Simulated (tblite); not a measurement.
# Molecular dynamics, with input and output: C$_{3}$H$_{4}$BFO$_{3}$ (part 1 of 2)

System: C$_{3}$H$_{4}$BFO$_{3}$, SMILES O[B@H-]1OC(F)=CC=[O+]1.
Method: GFN2-xTB Langevin dynamics, gas phase (tblite 0.8.0).

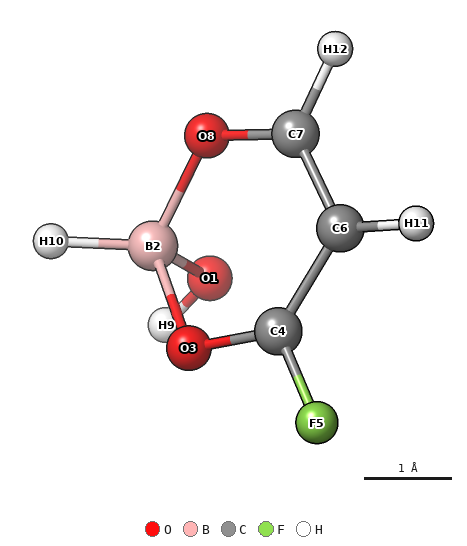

**Figure 1.** The starting structure (ball-and-stick view, seen at a tilt; atoms are numbered from 1 in the order of the input). Bond lengths as drawn: B–H 1.18 Å, B–O 1.39 to 1.69 Å, C–C 1.38 to 1.39 Å, C–F 1.34 Å, C–H 1.07 to 1.09 Å, C–O 1.24 to 1.27 Å and H–O 0.95 Å.

**Summary**

- outcome: finished
- mean temperature over the second half: 398 K
- trajectory: 41 frames kept, 1000 fs
- hardware: 1 CPU thread, shared host
- wall time: 16 s
- peak memory: 0.19 GiB

**Input file**
```
{"job": {"kind": "md", "xc": "GFN2-xTB", "basis": "xTB", "temperature": 400, "steps": 2000, "every": 50}, "charge": 0, "multiplicity": 1}
O     -1.727241    -1.054420    -0.477837
B     -1.097115    -0.517485     0.634096
O      0.471549    -1.149120     0.591857
C      1.310658    -0.512503    -0.055550
F      2.468318    -1.153229    -0.287436
C      1.209258     0.796912    -0.522911
C      0.042762     1.464015    -0.207309
O     -0.945616     0.957441     0.409331
H     -2.211476    -1.861264    -0.320850
H     -1.474302    -0.747288     1.728874
H      2.018337     1.257625    -1.056580
H     -0.063934     2.518630    -0.461712
```

The first line tells a small driver script what to run in tblite; the rest is the geometry in Å.

Launch command:
```bash
OMP_NUM_THREADS=1 python <driver script> task.json out
```

**Output**
```
t/fs     T/K      E/eV
    0.0   348.7   -726.41006
   25.0   255.2   -725.92637
   50.0   433.9   -726.10327
   75.0   169.2   -725.74231
  100.0   259.1   -725.91545
  125.0   303.9   -725.97162
  150.0   338.9   -725.95234
  175.0   352.1   -725.87677
  200.0   330.7   -725.72754
  225.0   626.3   -726.00728
  250.0   436.4   -725.71574
  275.0   384.5   -725.62540
  300.0   462.9   -725.67126
  325.0   535.2   -725.64891
  350.0   394.1   -725.28983
  375.0   519.1   -725.40087
  400.0   649.0   -725.58056
  425.0   512.0   -725.16043
  450.0   844.0   -725.61476
  475.0   541.8   -725.53572
  500.0   400.8   -725.32843
  525.0   569.0   -725.82202
  550.0   434.7   -725.57497
  575.0   422.0   -725.62839
  600.0   493.9   -725.86642
  625.0   385.3   -725.72461
  650.0   316.7   -725.83200
  675.0   240.7   -725.74898
  700.0   247.2   -725.94179
  725.0   356.9   -726.06119
  750.0   240.3   -725.94511
  775.0   293.3   -725.99587
  800.0   370.5   -725.96308
  825.0   441.8   -725.68687
  850.0   348.9   -725.64610
  875.0   564.7   -725.79520
  900.0   477.1   -725.76053
  925.0   402.6   -725.83393
  950.0   391.0   -725.73798
  975.0   483.0   -725.79694
 1000.0   474.4   -725.76263
```

**Trajectory as extended XYZ (Å, eV, eV/Å), 38 of the 41 frames kept, from step=0 to step=40**
```
12
Properties=species:S:1:pos:R:3:forces:R:3 step=0 time_fs=0.0 energy=-726.41006 temperature=348.7
O    -1.7272   -1.0544   -0.4778   -0.0022   0.0066  -0.0057
B    -1.0971   -0.5175    0.6341    0.0045   0.0023  -0.0039
O     0.4715   -1.1491    0.5919   -0.0008  -0.0024   0.0017
C     1.3107   -0.5125   -0.0556   -0.0011   0.0039   0.0003
F     2.4683   -1.1532   -0.2874   -0.0017   0.0048   0.0024
C     1.2093    0.7969   -0.5229   -0.0043  -0.0045  -0.0040
C     0.0428    1.4640   -0.2073    0.0030   0.0029   0.0045
O    -0.9456    0.9574    0.4093   -0.0017  -0.0026  -0.0016
H    -2.2115   -1.8613   -0.3209   -0.0032  -0.0069   0.0015
H    -1.4743   -0.7473    1.7289    0.0017  -0.0028   0.0065
H     2.0183    1.2576   -1.0566    0.0016   0.0008  -0.0002
H    -0.0639    2.5186   -0.4617    0.0042  -0.0020  -0.0014
12
Properties=species:S:1:pos:R:3:forces:R:3 step=1 time_fs=25.0 energy=-725.92637 temperature=255.2
O    -1.7326   -0.9489   -0.5532    0.6653  -1.4024   1.7228
B    -1.1795   -0.5038    0.6858    0.5230   0.4686  -1.0269
O     0.4937   -1.0693    0.6616    0.3276  -0.5706  -0.0506
C     1.3537   -0.4995   -0.0181   -0.3718  -0.1706   0.1914
F     2.4904   -1.1755   -0.2210    0.1582  -0.0333   0.0616
C     1.2096    0.7470   -0.6238   -1.2638   0.3575   0.1020
C    -0.0261    1.3364   -0.3578   -0.4054   0.5520  -0.2274
O    -0.9106    0.9521    0.5189    0.4116   0.1248  -0.9553
H    -1.8021   -1.9195   -0.4020   -0.3237   1.0189  -0.6953
H    -1.5306   -0.9437    1.7262   -0.0488   0.4096  -0.1968
H     1.9034    1.1849   -1.3165    0.0337  -0.1488   0.0924
H    -0.3086    2.2386   -0.9777    0.2941  -0.6058   0.9822
12
Properties=species:S:1:pos:R:3:forces:R:3 step=2 time_fs=50.0 energy=-726.10327 temperature=433.9
O    -1.6200   -0.9949   -0.4658   -0.3716  -0.5339  -0.0208
B    -1.1314   -0.4708    0.6884    0.2745   0.3520   0.1041
O     0.5819   -1.1656    0.7505   -0.3908   0.5610   0.0940
C     1.2872   -0.5387   -0.0224    0.5346   0.0104  -1.0917
F     2.5707   -1.0131   -0.1241   -0.4480   0.3416  -0.1364
C     0.9892    0.5806   -0.8447   -0.8164   1.3280   0.8484
C    -0.0931    1.3945   -0.4191    0.8594  -1.1271  -0.1049
O    -0.9604    0.9683    0.4411    0.6436   0.7349  -0.2991
H    -2.0206   -1.8617   -0.4208    0.0418   0.0035   0.0215
H    -1.4287   -0.6720    1.8057   -0.2871  -0.1981  -0.0926
H     1.6549    0.9881   -1.6010    0.0315  -0.4114   0.4762
H    -0.1768    2.4638   -0.7444   -0.0715  -1.0608   0.2012
12
Properties=species:S:1:pos:R:3:forces:R:3 step=3 time_fs=75.0 energy=-725.74231 temperature=169.2
O    -1.5859   -1.1217   -0.4218    0.1049   1.7380  -0.7665
B    -1.0856   -0.4421    0.6612   -0.3219  -0.5968   0.7636
O     0.5237   -1.1028    0.7843    0.0998   0.2964  -0.0777
C     1.2285   -0.5832   -0.0791    0.2958  -0.1290   0.5072
F     2.5297   -0.8132   -0.0380    1.2490  -1.2053   0.2858
C     0.9735    0.4351   -0.9641   -3.7766   2.1657   1.6782
C    -0.0338    1.3133   -0.4457    0.5289  -1.6342  -0.7921
O    -0.9239    1.0003    0.4432    1.3453   0.2707  -1.5396
H    -1.8225   -2.0189   -0.4181   -0.3114  -1.1612   0.4802
H    -1.4988   -0.5180    1.7499   -0.2210  -0.5282   0.3917
H     1.6129    0.8197   -1.6709    1.3377   0.3327  -1.1006
H     0.0012    2.3141   -0.8395   -0.3307   0.4512   0.1698
12
Properties=species:S:1:pos:R:3:forces:R:3 step=4 time_fs=100.0 energy=-725.91545 temperature=259.1
O    -1.6596   -1.1273   -0.4188    0.2998  -0.5408   0.2146
B    -1.0715   -0.5399    0.7122    0.2644   0.0908  -0.8421
O     0.5663   -1.0315    0.7667   -0.4099  -0.1961  -0.0520
C     1.2661   -0.4938   -0.0932    1.2028  -0.5841   0.8866
F     2.5985   -0.7989    0.0631   -0.5941   0.0699  -0.5912
C     0.9303    0.4825   -1.0010   -1.2380   2.7423  -0.4645
C    -0.1568    1.3131   -0.5614    1.3824  -3.7761   0.8042
O    -0.8633    0.8957    0.4391   -0.6433   1.3398  -0.7796
H    -1.8353   -2.0738   -0.3176   -0.0271   0.6133  -0.0050
H    -1.5307   -0.7245    1.7546    0.0155  -0.0980   0.6021
H     1.5535    0.9147   -1.7834    0.0512  -0.6222   0.4232
H    -0.3176    2.2592   -0.9918   -0.3037   0.9610  -0.1962
12
Properties=species:S:1:pos:R:3:forces:R:3 step=5 time_fs=125.0 energy=-725.97162 temperature=303.9
O    -1.7015   -1.1455   -0.3450   -0.8004  -1.7882  -0.2082
B    -1.0423   -0.5870    0.7160    0.0671   0.4382   0.4315
O     0.5716   -1.0452    0.7252    0.0434   0.2184   0.3536
C     1.3426   -0.3743    0.0241    0.5965  -1.6213  -0.2271
F     2.6326   -0.7526    0.0625    0.2033  -0.1674   0.2870
C     1.0505    0.5800   -0.9027   -3.2450   1.2992   0.7316
C    -0.2110    1.1779   -0.6771    0.2735  -0.1462   1.0887
O    -0.9692    0.8394    0.3165    0.4057   1.0661  -1.1608
H    -2.2370   -1.9319   -0.1150    0.5580   0.7292  -0.3651
H    -1.4567   -0.7422    1.8147    0.2710   0.0608  -0.0164
H     1.6188    1.0229   -1.6306    1.5879   0.4171  -1.1674
H    -0.4988    2.0931   -1.2249    0.0390  -0.5057   0.2525
12
Properties=species:S:1:pos:R:3:forces:R:3 step=6 time_fs=150.0 energy=-725.95234 temperature=338.9
O    -1.6967   -1.3418   -0.2785    0.7470   0.4597  -0.7859
B    -1.0620   -0.5376    0.6281   -0.6111  -0.1338   1.2535
O     0.6324   -1.0876    0.7308   -1.2133   0.2943  -0.5520
C     1.3360   -0.4276   -0.0120    1.9659   0.2622   0.8398
F     2.6676   -0.7493    0.1013   -0.3102  -0.0396  -0.4641
C     1.0908    0.7360   -0.7318   -0.4588   0.6105  -1.3588
C    -0.1691    1.2527   -0.6728   -2.2461   1.0275   0.8815
O    -1.1264    0.8735    0.1367    1.7517  -0.2804  -1.0953
H    -2.3792   -1.9248   -0.0150   -0.4418  -0.6152   0.4788
H    -1.3136   -0.5800    1.7942   -0.1172  -0.0052  -0.1970
H     1.7071    1.2820   -1.4485    0.4381  -0.8407   0.6022
H    -0.4622    2.1806   -1.2325    0.4960  -0.7394   0.3974
12
Properties=species:S:1:pos:R:3:forces:R:3 step=8 time_fs=200.0 energy=-725.72754 temperature=330.7
O    -1.6066   -1.5565   -0.2440    1.0912  -2.4585   1.6866
B    -1.1202   -0.5861    0.6254   -0.6678   0.8300  -0.0490
O     0.6050   -0.8196    0.8526   -2.1836  -1.4296   1.0875
C     1.3499   -0.3118    0.0447    0.9226  -0.7128   1.2972
F     2.5921   -0.7610    0.1372    1.1626  -0.4148  -0.3251
C     1.1409    0.8036   -0.6810    0.8573   0.6361  -1.5683
C    -0.1193    1.2631   -0.6879   -3.7050   0.8432   0.7469
O    -1.2047    0.7454   -0.1624    2.0786  -0.3454   0.1784
H    -1.4720   -2.5019    0.1637   -0.5880   2.4656  -1.1384
H    -1.5940   -0.4166    1.7668    0.6578  -0.2738  -1.0557
H     1.9743    1.1804   -1.2311   -0.0052   0.5430  -0.2346
H    -0.3947    2.2473   -1.0384    0.3797   0.3170  -0.6255
12
Properties=species:S:1:pos:R:3:forces:R:3 step=9 time_fs=225.0 energy=-726.00728 temperature=626.3
O    -1.4080   -1.6199   -0.2550   -1.2890  -0.6032  -0.3144
B    -0.9861   -0.6025    0.6138   -0.9970  -0.1487   0.4899
O     0.5318   -0.8202    0.9181   -0.3568  -0.1034   0.2294
C     1.3448   -0.2304    0.1903   -0.3108  -0.0152  -1.3350
F     2.5860   -0.7831    0.1746   -0.6546   0.7814   0.0853
C     1.0465    0.8244   -0.7068    2.7648   0.0791  -0.0044
C    -0.2320    1.3180   -0.7892   -0.9210  -0.7696   0.1162
O    -1.1796    0.6913   -0.2082   -0.0009   0.9790   0.2285
H    -2.3949   -1.7472   -0.3043    1.7352   0.2084   0.2232
H    -1.6162   -0.5134    1.6536    0.5342   0.1841  -0.3974
H     1.9386    1.2240   -1.2435   -1.0825  -0.1344   0.3781
H    -0.5762    2.1693   -1.4124    0.5784  -0.4576   0.3007
12
Properties=species:S:1:pos:R:3:forces:R:3 step=10 time_fs=250.0 energy=-725.71574 temperature=436.4
O    -1.2417   -1.6106   -0.2303    0.3809  -1.0445   3.4201
B    -1.0647   -0.5402    0.6431   -0.1784  -0.6203  -0.7882
O     0.4893   -0.8099    0.9901    0.2565   0.4998  -0.1978
C     1.2525   -0.2882    0.1878    1.8061   1.4036  -0.4422
F     2.5294   -0.7172    0.2091    0.1461  -0.4487   0.2754
C     1.1127    0.8234   -0.6901   -1.7756  -1.5033   0.7206
C    -0.2158    1.1496   -0.8832   -0.4187   1.5977  -0.5474
O    -1.2431    0.7348   -0.2428    0.8835  -0.2361   0.4118
H    -1.5095   -1.5550   -1.0838   -1.0414   0.5664  -3.1538
H    -1.5197   -0.6188    1.7240   -0.4517   0.4485  -0.2243
H     1.9000    1.2356   -1.2674    0.3407  -0.0344  -0.1201
H    -0.4414    1.9490   -1.6456    0.0520  -0.6287   0.6459
12
Properties=species:S:1:pos:R:3:forces:R:3 step=11 time_fs=275.0 energy=-725.62540 temperature=384.5
O    -1.3578   -1.6402   -0.2916    3.0016   0.8776  -1.1802
B    -1.1587   -0.5579    0.5670   -0.0247  -0.2373  -0.5349
O     0.5305   -0.7864    1.0824    0.2996   1.6105  -1.4322
C     1.3395   -0.2440    0.2616   -0.8291  -1.0121   0.0186
F     2.5899   -0.7548    0.2522   -0.2507   0.2057   0.3174
C     1.0750    0.6764   -0.7534   -1.2338   1.0125  -0.6453
C    -0.2235    1.2393   -0.8782    0.7767  -1.2570   0.1280
O    -1.2366    0.8112   -0.2621    0.3035  -0.4405   0.5734
H    -0.4997   -1.6607   -0.9168   -2.8424  -0.2770   1.5408
H    -1.8898   -0.3918    1.4597    0.1972  -0.2804   0.2100
H     1.7161    1.0005   -1.5737    0.4631  -0.3643   0.9227
H    -0.4202    1.9926   -1.6383    0.1390   0.1623   0.0817
12
Properties=species:S:1:pos:R:3:forces:R:3 step=12 time_fs=300.0 energy=-725.67126 temperature=462.9
O    -1.4440   -1.5412   -0.4020    1.0207  -1.0744  -0.5689
B    -1.1411   -0.5570    0.5120    0.9386  -0.2485   0.8629
O     0.5012   -0.6778    1.0130    0.3091  -1.0458  -0.8882
C     1.3472   -0.3473    0.1449   -1.0397   0.6807   1.4720
F     2.5802   -0.7810    0.3386    0.4287  -0.1775  -0.1475
C     1.0877    0.6345   -0.7777   -0.1590   2.6022  -1.6049
C    -0.1979    1.2358   -0.8288    0.7751  -2.0624   1.5866
O    -1.1786    0.7692   -0.1461   -0.0740   0.9610  -0.7647
H    -0.7075   -2.1611   -0.5855   -0.9760   0.5981   0.1488
H    -1.5442   -0.6826    1.6035   -0.7280   0.5126   0.0567
H     1.8639    1.2637   -1.2564   -0.2836  -1.1774   0.1037
H    -0.3464    2.1313   -1.3901   -0.2119   0.4315  -0.2565
12
Properties=species:S:1:pos:R:3:forces:R:3 step=13 time_fs=325.0 energy=-725.64891 temperature=535.2
O    -1.4175   -1.4840   -0.3707   -0.3309   2.6507  -2.7427
B    -1.1176   -0.5828    0.5666    0.4722   1.0688   0.9507
O     0.4273   -0.8352    0.8318   -0.2064  -0.8022   2.2391
C     1.2746   -0.2860    0.1753    2.2705  -0.0882  -1.5699
F     2.5645   -0.7063    0.3605   -0.1729  -0.3007   0.4047
C     1.1867    0.6425   -0.8348   -4.3357   0.9773   1.1686
C    -0.1534    1.2388   -0.7761    1.8564  -1.5280  -0.2853
O    -1.1323    0.7823   -0.0976    0.5786   0.6850  -0.2039
H    -1.5320   -2.3256   -0.1207   -0.7182  -4.0908   1.2286
H    -1.5868   -0.5786    1.6549   -0.2273   0.1403  -0.0636
H     1.9755    0.7288   -1.4992    0.8338   0.9316  -0.8321
H    -0.3690    2.1360   -1.3266   -0.0202   0.3561  -0.2942
12
Properties=species:S:1:pos:R:3:forces:R:3 step=14 time_fs=350.0 energy=-725.28983 temperature=394.1
O    -1.4873   -1.5138   -0.3480   -1.9489   0.9953   1.8930
B    -0.9994   -0.4849    0.6379   -1.5902  -0.9601  -0.9042
O     0.4989   -0.9886    0.9393   -0.7045   1.3257  -1.3611
C     1.2382   -0.4324    0.0969    2.1630   0.8913   1.1754
F     2.6126   -0.6235    0.3833   -1.5152  -0.3198  -0.3830
C     1.1100    0.5943   -0.8520   -1.6304   0.0416  -0.0498
C    -0.2051    1.1751   -0.9882    1.5938  -0.4222   2.4061
O    -1.0816    0.9269   -0.0608    1.1752  -0.9008  -1.6769
H    -2.4652   -1.6901   -0.0927    2.4466   0.2194  -0.9176
H    -1.7819   -0.2820    1.5189    0.8369  -0.4344   0.3072
H     2.0611    0.9565   -1.2631   -0.9734  -0.2055  -0.2551
H    -0.4158    2.0609   -1.5812    0.1470  -0.2304  -0.2339
12
Properties=species:S:1:pos:R:3:forces:R:3 step=15 time_fs=375.0 energy=-725.40087 temperature=519.1
O    -1.6028   -1.4050   -0.2666   -1.5307  -0.1962   0.9160
B    -1.1028   -0.4916    0.7379    0.3782  -0.5198  -1.7366
O     0.5228   -0.8824    0.8565   -1.2183   0.2041   1.6935
C     1.3607   -0.2541    0.2071    0.8803  -2.6357   0.3900
F     2.6490   -0.5886    0.4384   -0.0439  -0.0005   0.3776
C     1.1158    0.4134   -0.9213   -0.0525   2.9050  -2.9338
C    -0.1225    1.0471   -0.9749   -1.6501  -0.5923  -1.2162
O    -1.1165    0.8163   -0.1859    1.4376   0.7710   0.0758
H    -2.5951   -1.5550   -0.4055    2.1932   0.4795   0.7165
H    -1.4472   -0.3370    1.8787   -0.1072  -0.0557  -0.8226
H     1.8628    0.5859   -1.7298   -0.5584   0.0797   1.1239
H    -0.3751    1.6361   -1.9266    0.2718  -0.4392   1.4158
12
Properties=species:S:1:pos:R:3:forces:R:3 step=16 time_fs=400.0 energy=-725.58056 temperature=649.0
O    -1.5969   -1.5521   -0.1338    1.6072   0.8115  -0.6511
B    -1.0418   -0.4476    0.5669   -0.8977  -0.7482   2.3060
O     0.5277   -0.7064    0.9640   -0.0465  -0.9610  -1.2203
C     1.3568   -0.4219    0.0735    0.4428   1.8247   2.0987
F     2.6652   -0.5138    0.5277   -1.1620  -0.2927  -1.0630
C     1.0563    0.4575   -0.9673    0.9455  -1.0661  -0.5919
C    -0.1918    0.9533   -1.1040   -1.3174   1.9291  -0.3205
O    -1.0861    0.8276   -0.2130   -0.7043  -0.5255  -0.4484
H    -2.4510   -1.8417    0.1152   -0.6775  -0.1588   0.4614
H    -1.4614   -0.3364    1.7250   -0.0020   0.3554  -0.9084
H     1.7059    0.8468   -1.6775    1.5901  -0.0748  -0.8705
H    -0.3971    1.7338   -1.9319    0.2217  -1.0936   1.2081
12
Properties=species:S:1:pos:R:3:forces:R:3 step=17 time_fs=425.0 energy=-725.16043 temperature=512.0
O    -1.4227   -1.6622    0.0774   -0.2684  -1.3666  -2.8006
B    -1.0134   -0.5760    0.6868   -0.8051   2.6795   0.4048
O     0.4275   -0.7762    0.9469    1.7276   2.3816  -0.2967
C     1.2334   -0.1435    0.2053    2.3464  -1.8595  -1.7660
F     2.5509   -0.4252    0.4918   -0.6096   0.1566   0.4598
C     1.1283    0.4780   -1.0691    0.6075  -0.0666   1.5222
C    -0.1216    0.9928   -1.1630   -1.6387   0.9551  -0.3987
O    -1.0928    0.7382   -0.4416   -1.0619  -1.0907   1.2051
H    -1.8396   -2.2835    0.6077   -1.1480  -1.3937   0.9407
H    -1.7295   -0.1202    1.5217    0.5767   0.0588   0.4891
H     1.8048    0.9440   -1.7958    0.4599  -0.9175   1.1513
H    -0.3000    1.8058   -1.8383   -0.1864   0.4629  -0.9110
12
Properties=species:S:1:pos:R:3:forces:R:3 step=18 time_fs=450.0 energy=-725.61476 temperature=844.0
O    -1.4307   -1.8232    0.1573    0.4373   0.3386   0.4125
B    -1.1621   -0.5063    0.5622    0.3194  -0.1962  -0.6885
O     0.5007   -0.4336    0.9816    1.2224  -0.6240  -1.0005
C     1.3888   -0.2092    0.1169   -1.0066   2.3927   1.2840
F     2.6596   -0.3518    0.6175   -0.9892  -0.1791  -1.0822
C     1.1210    0.6478   -1.0380    0.8470  -2.7791   1.5425
C    -0.2064    0.8620   -1.2280   -1.4050  -1.3544   1.6557
O    -1.2403    0.4896   -0.5352    1.0106  -0.4662   0.1709
H    -1.5130   -2.3529    0.9584   -0.1169  -0.0308  -0.5014
H    -1.7101   -0.1270    1.4910   -0.3303   0.4356   0.9293
H     1.8352    0.7265   -1.8226    0.3072   0.4973  -0.0646
H    -0.6081    1.3607   -2.0141   -0.2960   1.9657  -2.6576
12
Properties=species:S:1:pos:R:3:forces:R:3 step=19 time_fs=475.0 energy=-725.53572 temperature=541.8
O    -1.3756   -1.8341    0.2636   -0.4696   1.6077   1.4301
B    -1.2912   -0.4387    0.5308    0.8606  -1.6506  -1.2119
O     0.6052   -0.3814    1.0885   -0.4343   0.2157   0.7213
C     1.4081    0.0450    0.2765   -1.6598  -2.4716   0.2551
F     2.6758   -0.2881    0.5534    0.5214   0.6977  -0.3228
C     1.0638    0.5274   -1.0028    1.6353   1.4559   1.0678
C    -0.2289    0.7506   -1.3381   -1.7873  -0.7321   0.6282
O    -1.2960    0.2673   -0.7373    1.3603   0.3675  -0.0832
H    -1.6160   -2.3756    1.0350    0.2620   0.4023  -0.5666
H    -1.5984    0.2852    1.3879   -0.5870  -0.4492   0.4333
H     1.9386    1.0965   -1.2550   -0.1454   0.2028  -1.6298
H    -0.5720    1.2973   -2.1904    0.4438   0.3539  -0.7215
```
